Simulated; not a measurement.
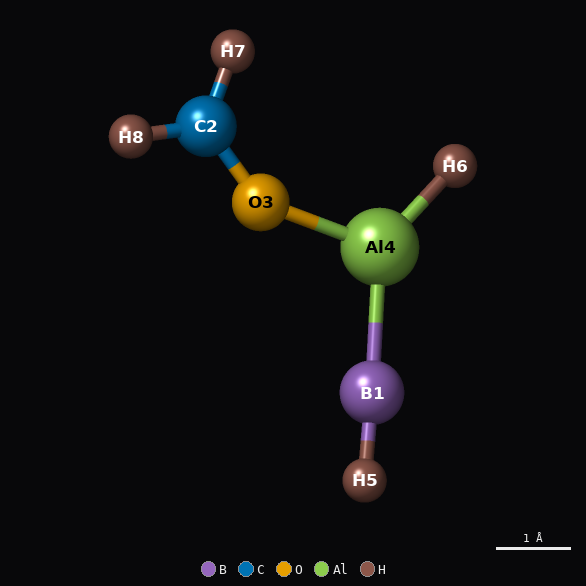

Numbered structure. Computed geometry: PBE-D4/def2-SVP optimisation. No frequency run is at hand to confirm it as a minimum.

What is the geometry at C2?

Answer. C2 has 3 neighbours (O3 at 1.28, H7 at 1.11, H8 at 1.11 Å); the arrangement is trigonal planar.

How are the neighbours of atom 1 arranged?

Answer. B1 has 2 neighbours (Al4 at 1.99, H5 at 1.21 Å); the arrangement is linear.

What is the geometry at O3?

Answer. O3 has 2 neighbours (C2 at 1.28, Al4 at 1.81 Å); the arrangement is bent.

Describe the coordination of atom 4.

Answer. Al4 has 3 neighbours (B1 at 1.99, O3 at 1.81, H6 at 1.59 Å); the arrangement is trigonal planar.

What is the dihedral angle C2–O3–Al4–B1?

Answer. 180° in size, that is anti.

Timing: the calculation behind this (8 atoms in its input) took 43 s of wall time on 2 threads of Arm Neoverse V2. The host was shared, and the program was a development build.
